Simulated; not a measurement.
**Single-point calculation, with input and output: Ga2PN**

- system: Ga2PN (R3m, 4 atoms in the cell)
- method: DFT PBE, scalar-relativistic, plane waves, PAW, no spin polarisation

It belongs to a series of runs on one base structure; here: states by energy: transport at constant relaxation time.

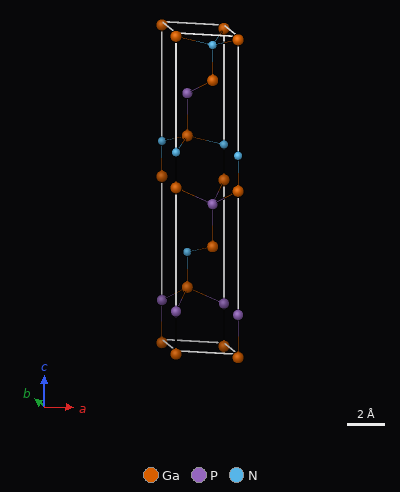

*The structure as given in the input (ball-and-stick view of the cell 3 times as large as that of the calculation, set on its symmetry axes, seen slightly off an axis).*

### Input file
```yaml
crystal:
  lattice:
    - [1.779465372, 1.0273748116, 5.8928657927]
    - [-1.779465372, 1.0273748116, 5.8928657927]
    - [0.0, -2.0547496231, 5.8928657927]
  atoms:
    - { symbol: Ga, position: [0.0106187836, 0.0106187836, 0.0106187836] }
    - { symbol: Ga, position: [0.4873165509, 0.4873165509, 0.4873165509] }
    - { symbol: P, position: [0.8763188031, 0.8763188031, 0.8763188031] }
    - { symbol: "N", position: [0.3757458623, 0.3757458623, 0.3757458623] }
basis:
  ecutwfc: 420
kpoints:
  mp_grid: { grid: [12, 12, 12] }
hamiltonian:
  xc: pbe
scf:
  occupations: { method: fermi_dirac, width: 0.15 }
output:
  eigenvalues: true
  states_by_energy: {}
checkpoint:
  read: start.run
  write: ck
  compress: false
  write_wavefunctions: false
  write_every: 100000
```

Run on 2 threads of AMD EPYC (Zen 5), 24 GiB of memory available, shared host.

Launched with:
```bash
dft run input.yaml --threads 2 --pin off --max-ram 7168MiB --backend cpu --events-out ev --progress --plain --runs-dir out
```

### The program's output
```
Warning: checkpoint.read: basis.xc_grid differs: saved 2, current 1 (points along each axis for each point of the dense box; where the key is left out runs that use forces, runs that use the stress, dielectric runs by a finite field, finite-displacement phonons, runs of phonons.displacement_patterns under a GGA or a meta-GGA, phonons by method: dfpt, dielectric runs by the response, runs on support functions, runs on PAW files under a meta-GGA or a hybrid on one, runs at kind: all_electron or under a hybrid on a GGA, runs under a text's formulas of a gradient, and runs on PAW files that evaluate rPW86 or Becke's exchange or LYP's correlation can take a finer level, which can go by the root key accuracy; a number is taken as typed: the saved number, typed, holds this deck to the state's level, where the deck is accepted there); the SCF iterates at this deck's level from the saved density; a trajectory continued from that state goes on on another energy surface; basis.xc_grid: 2, typed and accepted, keeps it on the saved one
basis.fft_grid_basis auto: the FFT boxes are laid along the combinations [[1, 0, -1], [0, 1, -1], [0, 0, 1]] of the cell's own vectors, 3.559, 3.559 and 6.241 Å long. The dense box has 24×24×45 points. Along the cell's own vectors, as sized, it would have 45×45×45, 3.52 times as many. Of the 6 symmetry operations that the crystal satisfies within crystal.symmetry.tolerance (time reversal apart; of a slab, those that keep its plane) the dense box along the cell's own vectors carries 6, and the one as laid loses 4 of those. basis.fft_grid_basis: typed keeps the cell's own vectors: state it where this run's energies or levels are differenced outside the engine with another run's, or held beside a run that keeps those vectors.
Engine: dft, x86_64-unknown-linux-gnu
Pseudopotentials: kind: paw
Pseudopotential: Ga, paw, valence charge 13, recommended cutoff 420 eV (normal), Ga.paw
Pseudopotential: P, paw, valence charge 5, recommended cutoff 420 eV (normal), P.paw
Pseudopotential: N, paw, valence charge 5, recommended cutoff 420 eV (normal), N.paw
Functional definition: PBE
  parameter kappa = 0.804
  parameter beta = 0.06672455060314922
  exchange = pbe_x(kappa = kappa, mu = beta*pi^2/3)
  correlation = pbe_c(beta = beta)
Crystal: 4 atoms, lattice volume = 64.639 Å³
Basis set: ecut = 420 eV, 1249 PW (Γ), FFT grids on a1−a3, a2−a3, a3
Bands: 22, of which v1, the nominal top of the filled ones, is band 18 counted from 1 (17 counted from 0)
Symmetry: 6 space group operations
Space group: R3m (ITA 160), of the structure as read, at distance tolerance 4.0e-5 Å
k-points: 189 of 1728 (time reversal used)
Non-local potential: Ga, projectors of the file, l = 0: 2, l = 1: 2, l = 2: 3, l = 3: 1
Non-local potential: P, projectors of the file, l = 0: 2, l = 1: 2, l = 2: 2
Non-local potential: N, projectors of the file, l = 0: 2, l = 1: 2, l = 2: 1
PAW form: soft (Blöchl's): semilocal exchange-correlation on the pseudo side does not see the compensation charge
PAW one-centre angular grid: Ga, 590 points (default); XC on 64 Gauss nodes
PAW one-centre angular grid: P, 110 points (default); XC on 64 Gauss nodes
PAW one-centre angular grid: N, 110 points (default); XC on 64 Gauss nodes
Initial density: read from a saved state, or passed on in memory by an earlier SCF of this step, an earlier step, the calling program or the single point that the run made first
Initial wavefunctions: pseudopotential atomic-orbital guess
Functional: x = pbe(κ = 0.804, μ = 0.2195149727645171), c = pbe(β = 0.06672455060314922)
iter 1 solved again at ethr=1.06e-7 eV; its pass at ethr=3.10e-3 eV (dr2=3.80e-5 eV) is discarded
SCF iter   1: F=—  HF=-8706.429924 eV  |F-HF|=—  |Δ(HF+E_count)|=         —  Δρ=4.86e-7  dr2=2.26e-10  ethr=1.06e-7  ⟨swp⟩=4.3  Hψ=31878  notcnv=0
eigensolver tolerance schedule: the retry pair's looser diagonalisation over-reported the residual by 167889.52 of it (diagonalisation noise at an unbounded share of the residual, at the tolerance the schedule requests for it); recorded, not acted on — ethr = c·dr2/N_el stays at c = 1.0e-1
preconditioner: auto → Kerker (q_TF=auto, 2.475 Å⁻¹)  [metal: Δε(μ)=0.021 eV  Ē_g=14.598 eV  σ=0.150 eV  W_gap=0.03  n_scr=16 (ndim 8)  ℏωp=27.7 eV  f_vac=0.008  D(μ)=0.29/eV (n_scr^D=0)]
SCF iter   2: F=-8706.429924 eV  HF=-8706.429924 eV  |F-HF|=1.82e-11  |Δ(HF+E_count)|=   1.58e-7  Δρ=2.05e-7  dr2=2.54e-11  ethr=1.00e-12  ⟨swp⟩=8.5  Hψ=19695  notcnv=0
SCF 1 converged in 2 iterations: F = -8706.429924 eV  dr2 = 2.54e-11
  greatest PAW one-centre occupation: 0.995 electrons in one spin orbital (limit 2), on the Ga atom at site 0 (counted from 0), in its partial waves of l = 2
NSCF: frozen V_eff on 8 k-points
SCF converged after 2 iterations
Free energy (F): -8706.429924 eV
Harris-Foulkes:  -8706.429924 eV  (|F-HF|=1.82e-11)
Internal energy: -8706.407824 eV  (E = F + TS)
E sigma→0 (E₀):  -8706.418874 eV
Entropy (-TS):   -0.022100 eV (-5.525 meV/atom)
Fermi energy:    8.646053 eV
--- Per-component energies (eV) ---
  E_band       = -89.916979
  E_kinetic    = 429.303400
  E_local      = -4342.193929  (includes V_loc(G=0)·N_el)
  E_nonlocal   = 932.882184
  E_hartree    = 1998.459012
  E_xc         = -258.522157
  E_vxc        = -251.658442  (∫ρ·V_xc dr)
  E_paw        = -4677.762249  (= ΣΔE_a)
  E_vpaw       = -855.168006  (= ΣTr[D̂ρ^β])
  E_aug_tail   = -0.000132  (compensation charges beyond the density's cutoff)
  E_ewald      = -2788.573952
  E_smearing   = -0.022100  (= −TS)
  E_closure    = 0.000000  (closes the sum)
  Σ components = -8706.429924   (vs F -8706.429924, Δ=0.00e0)
--- Band table (eV; the first three rows and the last of 189) ---
  k-point 0: bands = ["-7.4526", "-6.6826", "-6.6826", "-6.6159", "-6.6047", "-6.6047", "-6.1837", "-6.1837", "-6.0381", "-6.0381", "-5.9284", "-3.3786", "1.0339", "6.0426", "6.0426", "7.1774", "7.5527", "8.7295", "8.7295", "12.3902", "13.6196", "13.6196"]
  k-point 1: bands = ["-7.4433", "-6.7045", "-6.6783", "-6.6077", "-6.6036", "-6.5688", "-6.1967", "-6.1790", "-6.0429", "-6.0383", "-5.8818", "-3.3074", "1.1123", "5.4490", "5.9669", "7.1668", "7.7638", "8.3295", "8.5362", "12.8015", "13.5281", "13.8884"]
  k-point 2: bands = ["-7.4230", "-6.7236", "-6.6679", "-6.6135", "-6.5996", "-6.4858", "-6.2253", "-6.1664", "-6.0541", "-6.0384", "-5.7463", "-3.0984", "1.3282", "4.5075", "5.7706", "6.5574", "6.9398", "8.0887", "9.0612", "12.5024", "13.3176", "14.0000"]
  k-point 188: bands = ["-7.4346", "-6.6808", "-6.6808", "-6.6034", "-6.6034", "-6.5744", "-6.1861", "-6.1861", "-6.0393", "-6.0393", "-5.7668", "-4.0427", "3.2689", "3.9271", "6.0866", "6.0866", "8.5618", "8.5618", "9.2115", "12.1828", "12.8263", "13.8865"]
```

### Summary

- outcome: converged
- space group (tolerance 0.01 Å): R3m (160)
- electrons treated: 36
- free energy: −8706.4299 eV
- Fermi energy: 8.646 eV
- gap on the k-point mesh: none (metallic)
- wall time: 2.3 min (CPU time 4 min)
- peak memory: 1.5 GiB

Results for this metal are sensitive to the k-point mesh.
